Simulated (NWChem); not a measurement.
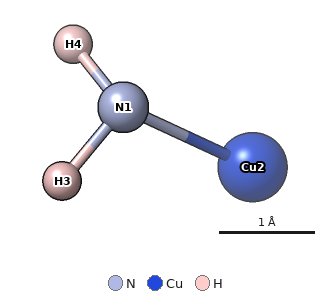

The input geometry (ball-and-stick view, seen at a tilt; atoms are numbered from 1 in the order of the input). Sticks mark near contacts.

GW calculation of CuNH₂ (part 1 of 4)

CuNH₂, computed with G0W0 (SVWN-RPA)/x2c-SVPall-2c, RKS, ZORA (NWChem 7.3.0).

The geometry comes from this level: PBE0-D4/def2-TZVP.

## The input
```
echo
start m1
title "CuH2N SVWN-RPA"
memory stack 880 mb heap 220 mb global 1100 mb
geometry units angstrom noautosym nocenter noautoz
  N    -0.277300    0.250900    0.117500
  Cu    1.383600   -0.301600    0.652600
  H    -0.862400   -0.581500    0.055500
  H    -0.188400    0.571900   -0.845900
end
basis "ao basis" spherical
  N library x2c-SVPall-2c
  Cu library x2c-SVPall-2c
  H library x2c-SVPall-2c
end
basis "ri basis" spherical bse
  N library def2-TZVP-RIFIT
  Cu library def2-TZVP-RIFIT
  H library def2-TZVP-RIFIT
end
relativistic
  zora on
end
dft
  xc slater vwn_1_rpa
  mult 1
  grid xfine
  direct
  iterations 100
end
gw
  method cdgw
  states alpha occ 2 vir 3
end
task dft gw
```

Run as:
```bash
nwchem m1.nw > m1.out
```

## Log
```
============================== echo of input deck ==============================
echo
start m1
title "CuH2N SVWN-RPA"
memory stack 880 mb heap 220 mb global 1100 mb
geometry units angstrom noautosym nocenter noautoz
  N    -0.277300    0.250900    0.117500
  Cu    1.383600   -0.301600    0.652600
  H    -0.862400   -0.581500    0.055500
  H    -0.188400    0.571900   -0.845900
end
basis "ao basis" spherical
  N library x2c-SVPall-2c
  Cu library x2c-SVPall-2c
  H library x2c-SVPall-2c
end
basis "ri basis" spherical bse
  N library def2-TZVP-RIFIT
  Cu library def2-TZVP-RIFIT
  H library def2-TZVP-RIFIT
end
relativistic
  zora on
end
dft
  xc slater vwn_1_rpa
  mult 1
  grid xfine
  direct
  iterations 100
end
gw
  method cdgw
  states alpha occ 2 vir 3
end
task dft gw
================================================================================

             Northwest Computational Chemistry Package (NWChem) 7.3.0
             --------------------------------------------------------

           Job information
           ---------------

    nwchem branch   = 7.3.0
    use scalapack   = T
    input           = m1.nw
    prefix          = m1.
    data base       = ./m1.db
    status          = startup
    nproc           =        1

           Memory information
           ------------------

    heap     =     28835838 doubles =      220.0 Mbytes
    stack    =    115343355 doubles =      880.0 Mbytes
    global   =    144179200 doubles =     1100.0 Mbytes (distinct from heap & stack)
    total    =    288358393 doubles =     2200.0 Mbytes
    verify   = yes
    hardfail = no

           Directory information
           ---------------------

  0 permanent = .
  0 scratch   = .

                                NWChem Input Module
                                -------------------

                                  CuH2N SVWN-RPA
                                  --------------

 Scaling coordinates for geometry "geometry" by  1.889725989
 (inverse scale =  0.529177249)

                             Geometry "geometry" -> ""
                             -------------------------

 Output coordinates in angstroms (scale by  1.889725989 to convert to a.u.)

  No.       Tag          Charge          X              Y              Z
 ---- ---------------- ---------- -------------- -------------- --------------
    1 N                    7.0000    -0.27730000     0.25090000     0.11750000
    2 Cu                  29.0000     1.38360000    -0.30160000     0.65260000
    3 H                    1.0000    -0.86240000    -0.58150000     0.05550000
    4 H                    1.0000    -0.18840000     0.57190000    -0.84590000

      Atomic Mass
      -----------

      N                 14.003070
      Cu                62.929800
      H                  1.007825

 Effective nuclear repulsion energy (a.u.)      79.3977310746

            Nuclear Dipole moment (a.u.)
            ----------------------------
        X                 Y               Z
 ---------------- ---------------- ----------------
    70.1702502709   -13.2275150023    35.8244804285

            XYZ format geometry
            -------------------
     4
 geometry
 N                    -0.27730000     0.25090000     0.11750000
 Cu                    1.38360000    -0.30160000     0.65260000
 H                    -0.86240000    -0.58150000     0.05550000
 H                    -0.18840000     0.57190000    -0.84590000

 ==============================================================================
                                internuclear distances
 ------------------------------------------------------------------------------
       center one      |      center two      | atomic units |  angstroms
 ------------------------------------------------------------------------------
    2 Cu               |   1 N                |     3.45886  |     1.83035
    3 H                |   1 N                |     1.92629  |     1.01935
    4 H                |   1 N                |     1.92630  |     1.01935
 ------------------------------------------------------------------------------
                         number of included internuclear distances:          3
 ==============================================================================

 ==============================================================================
                                 internuclear angles
 ------------------------------------------------------------------------------
        center 1       |       center 2       |       center 3       |  degrees
 ------------------------------------------------------------------------------
    2 Cu               |   1 N                |   3 H                |   106.99
    2 Cu               |   1 N                |   4 H                |   106.99
    3 H                |   1 N                |   4 H                |   104.46
 ------------------------------------------------------------------------------
                            number of included internuclear angles:          3
 ==============================================================================

                      Basis "ao basis" -> "" (spherical)
                      -----
  [basis functions not shown]

 Summary of "ao basis" -> "" (spherical)
 ------------------------------------------------------------------------------
       Tag                 Description            Shells   Functions and Types
 ---------------- ------------------------------  ------  ---------------------
 N                       x2c-SVPall-2c               6       14   3s2p1d
 Cu                      x2c-SVPall-2c              14       42   5s5p3d1f
 H                       x2c-SVPall-2c               3        5   2s1p

                      Basis "ri basis" -> "" (spherical)
                      -----
  [basis functions not shown]

 Summary of "ri basis" -> "" (spherical)
 ------------------------------------------------------------------------------
       Tag                 Description            Shells   Functions and Types
 ---------------- ------------------------------  ------  ---------------------
 N                      def2-TZVP-RIFIT             22       76   8s6p4d3f1g
 Cu                     def2-TZVP-RIFIT             38      182   9s8p8d6f5g2h
 H                      def2-TZVP-RIFIT              7       15   4s2p1d

                                 NWChem GW Module
                                 ----------------

                                  CuH2N SVWN-RPA

                                 NWChem DFT Module
                                 -----------------

                                  CuH2N SVWN-RPA

 Summary of "ao basis" -> "ao basis" (spherical)
 ------------------------------------------------------------------------------
       Tag                 Description            Shells   Functions and Types
 ---------------- ------------------------------  ------  ---------------------
 N                       x2c-SVPall-2c               6       14   3s2p1d
 Cu                      x2c-SVPall-2c              14       42   5s5p3d1f
 H                       x2c-SVPall-2c               3        5   2s1p

  Caching 1-el integrals

            General Information
            -------------------
          SCF calculation type: DFT
          Wavefunction type:  closed shell.
          No. of atoms     :     4
          No. of electrons :    38
           Alpha electrons :    19
            Beta electrons :    19
          Charge           :     0
          Spin multiplicity:     1
          Use of symmetry is: off; symmetry adaption is: off
          Maximum number of iterations: 100
          This is a Direct SCF calculation.
          AO basis - number of functions:    66
                     number of shells:    26
          Convergence on energy requested:  1.00D-06
          Convergence on density requested:  1.00D-05
          Convergence on gradient requested:  5.00D-04

              XC Information
              --------------
                        Slater Exchange Functional  1.000 local
                  VWN I RPA Correlation Functional  1.000 local

             Grid Information
             ----------------
          Grid used for XC integration:  xfine
          Radial quadrature: Mura-Knowles
          Angular quadrature: Lebedev.
          Tag              B.-S. Rad. Rad. Pts. Rad. Cut. Ang. Pts.
          ---              ---------- --------- --------- ---------
          N                   0.65      100           8.0      1454
          Cu                  1.35      160          10.0      1454
          H                   0.35      100          11.0      1202
          Grid pruning is: on
          Number of quadrature shells:   460
          Spatial weights used:  Erf1

          Convergence Information
          -----------------------
          Convergence aids based upon iterative change in
          total energy or number of iterations.
          Levelshifting, if invoked, occurs when the
          HOMO/LUMO gap drops below (HL_TOL):  1.00D-02
          DIIS, if invoked, will attempt to extrapolate
          using up to (NFOCK): 10 stored Fock matrices.

                    Damping( 0%)  Levelshifting(0.5)       DIIS
                  --------------- ------------------- ---------------
          dE  on:    start            ASAP                start
          dE off:    2 iters        100 iters           100 iters

      Screening Tolerance Information
      -------------------------------
          Density screening/tol_rho:  1.00D-10
          AO Gaussian exp screening on grid/accAOfunc:  14
          CD Gaussian exp screening on grid/accCDfunc:  20
          XC Gaussian exp screening on grid/accXCfunc:  20
          Schwarz screening/accCoul:  1.00D-08

 dft: using ZORA

      Superposition of Atomic Density Guess
      -------------------------------------

 Sum of atomic energies:       -1689.11811963
          Performing ZORA calculations
          ----------------------------

 Read atomic ZORA corrections from ./m1.zora_sf

 dft_zora_read: failed to open./m1.zora_sf
       Generating atomic ZORA corrections
       ----------------------------------

 In dft_scf:: zora:Knucl= F

 Grid_pts file          = ./m1.gridpts.0
 Record size in doubles =  12289        No. of grid_pts per rec  =   3070
 Max. records in memory =    241        Max. recs in file   = *********

 Wrote atomic ZORA corrections to ./m1.zora_sf

      Superposition of Atomic Density Guess
      -------------------------------------

 Sum of atomic energies:       -1689.11811963

      Non-variational initial energy
      ------------------------------

 Total energy =   -1689.204890
 1-e energy   =   -2511.434207
 2-e energy   =     742.831585
 HOMO         =      -0.363713
 LUMO         =      -0.156285

   Time after variat. SCF:      2.6
   Time prior to 1st pass:      2.6
 Grid integrated density:      38.000002986213
 Requested integration accuracy:   0.10E-07

           Memory utilization after 1st SCF pass:
           Heap Space remaining (MW):        0.00                 112
          Stack Space remaining (MW):      115.33           115334140

   convergence    iter        energy       DeltaE   RMS-Dens  Diis-err    time
 ---------------- ----- ----------------- --------- --------- ---------  ------
 d= 0,ls=0.0,diis     1  -1714.1718735901 -1.79D+03  1.06D-01  1.19D+02     3.3
 Grid integrated density:      38.000003218763
 Requested integration accuracy:   0.10E-07
 d= 0,ls=0.5,diis     2  -1700.5445958745  1.36D+01  9.64D-02  1.82D+02     4.0
 Grid integrated density:      38.000003905369
 Requested integration accuracy:   0.10E-07
 d= 0,ls=0.5,diis     3  -1712.0338883876 -1.15D+01  3.50D-02  4.05D+01     4.7
 Grid integrated density:      38.000003798986
 Requested integration accuracy:   0.10E-07
 d= 0,ls=0.5,diis     4  -1713.9144964261 -1.88D+00  1.67D-02  6.57D+00     5.4
 Grid integrated density:      38.000003659173
 Requested integration accuracy:   0.10E-07
 d= 0,ls=0.5,diis     5  -1714.3653643325 -4.51D-01  9.98D-03  5.38D-01     6.0
 Grid integrated density:      38.000003476960
 Requested integration accuracy:   0.10E-07
 d= 0,ls=0.5,diis     6  -1714.4202811991 -5.49D-02  2.94D-03  3.60D-01     6.7
 Grid integrated density:      38.000003448705
 Requested integration accuracy:   0.10E-07
  Resetting Diis
 d= 0,ls=0.5,diis     7  -1714.4315539170 -1.13D-02  1.70D-03  1.68D-01     7.4
 d= 0,ls=0.5,diis     8  -1714.4394355789 -7.88D-03  3.22D-03  6.12D-02     8.1
 d= 0,ls=0.5,diis     9  -1714.4363022091  3.13D-03  1.21D-03  1.73D-01     8.8
 d= 0,ls=0.5,diis    10  -1714.4426215909 -6.32D-03  7.11D-04  3.01D-02     9.5
 d= 0,ls=0.5,diis    11  -1714.4446146052 -1.99D-03  4.72D-04  4.34D-03    10.2
 d= 0,ls=0.5,diis    12  -1714.4451520754 -5.37D-04  3.24D-04  5.71D-04    10.9
 d= 0,ls=0.5,diis    13  -1714.4453489193 -1.97D-04  2.55D-04  3.19D-04    11.6
 d= 0,ls=0.5,diis    14  -1714.4454667478 -1.18D-04  2.09D-04  2.11D-04    12.3
 d= 0,ls=0.5,diis    15  -1714.4455359387 -6.92D-05  1.69D-04  2.49D-04    13.0
 d= 0,ls=0.5,diis    16  -1714.4455891954 -5.33D-05  1.37D-04  2.11D-04    13.7
 d= 0,ls=0.5,diis    17  -1714.4456218663 -3.27D-05  1.13D-04  2.20D-04    14.4
 d= 0,ls=0.5,diis    18  -1714.4456484321 -2.66D-05  9.59D-05  1.88D-04    15.1
 d= 0,ls=0.5,diis    19  -1714.4456692134 -2.08D-05  8.11D-05  1.42D-04    15.8
 d= 0,ls=0.5,diis    20  -1714.4456847313 -1.55D-05  6.90D-05  1.09D-04    16.5
 d= 0,ls=0.5,diis    21  -1714.4456959290 -1.12D-05  6.02D-05  8.47D-05    17.2
 d= 0,ls=0.5,diis    22  -1714.4457045786 -8.65D-06  5.06D-05  6.81D-05    17.9
 d= 0,ls=0.5,diis    23  -1714.4457106546 -6.08D-06  4.34D-05  5.56D-05    18.7
 d= 0,ls=0.5,diis    24  -1714.4457154022 -4.75D-06  3.79D-05  4.35D-05    19.4
 d= 0,ls=0.5,diis    25  -1714.4457193802 -3.98D-06  3.30D-05  2.95D-05    20.1
 d= 0,ls=0.5,diis    26  -1714.4457222574 -2.88D-06  2.87D-05  2.16D-05    20.8
 d= 0,ls=0.5,diis    27  -1714.4457244305 -2.17D-06  2.50D-05  1.60D-05    21.5
 d= 0,ls=0.5,diis    28  -1714.4457260279 -1.60D-06  2.16D-05  1.25D-05    22.2
 d= 0,ls=0.5,diis    29  -1714.4457272191 -1.19D-06  1.91D-05  9.88D-06    22.9
 d= 0,ls=0.5,diis    30  -1714.4457281829 -9.64D-07  1.63D-05  7.47D-06    23.6
 d= 0,ls=0.5,diis    31  -1714.4457288896 -7.07D-07  1.42D-05  5.70D-06    24.3
 d= 0,ls=0.5,diis    32  -1714.4457294341 -5.45D-07  1.25D-05  4.32D-06    25.0
 d= 0,ls=0.5,diis    33  -1714.4457298591 -4.25D-07  1.08D-05  3.22D-06    25.7
 d= 0,ls=0.5,diis    34  -1714.4457301852 -3.26D-07  9.33D-06  2.38D-06    26.5
(nogshift,skip_gshiftAOev,done_Fji)=( 1,F,F)

         Total DFT energy =    -1714.445730425456
      One electron energy =    -2543.946068679511
           Coulomb energy =      823.154383367593
    Exchange-Corr. energy =      -73.051776188104
 Nuclear repulsion energy =       79.397731074565

       Scaling correction =        7.885357131110

 Numeric. integr. density =       38.000000189768

     Total iterative time =     24.6s

                       DFT Final Molecular Orbital Analysis
                       ------------------------------------

 Vector    1  Occ=2.000000D+00  E=-3.237659D+02
              MO Center=  1.4D+00, -3.0D-01,  6.5D-01, r^2= 1.0D-03
   Bfn.  Coefficient  Atom+Function         Bfn.  Coefficient  Atom+Function
  ----- ------------  ---------------      ----- ------------  ---------------
    15      0.994849  2 Cu s

 Vector    2  Occ=2.000000D+00  E=-3.893444D+01
              MO Center=  1.4D+00, -3.0D-01,  6.5D-01, r^2= 1.8D-02
   Bfn.  Coefficient  Atom+Function         Bfn.  Coefficient  Atom+Function
  ----- ------------  ---------------      ----- ------------  ---------------
    16      1.045482  2 Cu s                 15     -0.345011  2 Cu s

 Vector    3  Occ=2.000000D+00  E=-3.377363D+01
              MO Center=  1.4D+00, -3.0D-01,  6.5D-01, r^2= 1.5D-02
   Bfn.  Coefficient  Atom+Function         Bfn.  Coefficient  Atom+Function
  ----- ------------  ---------------      ----- ------------  ---------------
    20      0.471776  2 Cu px                26      0.412579  2 Cu px
    22      0.192684  2 Cu pz                28      0.168554  2 Cu pz
    21     -0.125141  2 Cu py                27     -0.109402  2 Cu py
```

The NWChem run behind this (4 atoms in its input) needed 29 s (wall time) on one thread of Intel Xeon 6975P-C (Granite Rapids). The host was shared with other jobs, which can slow a run.
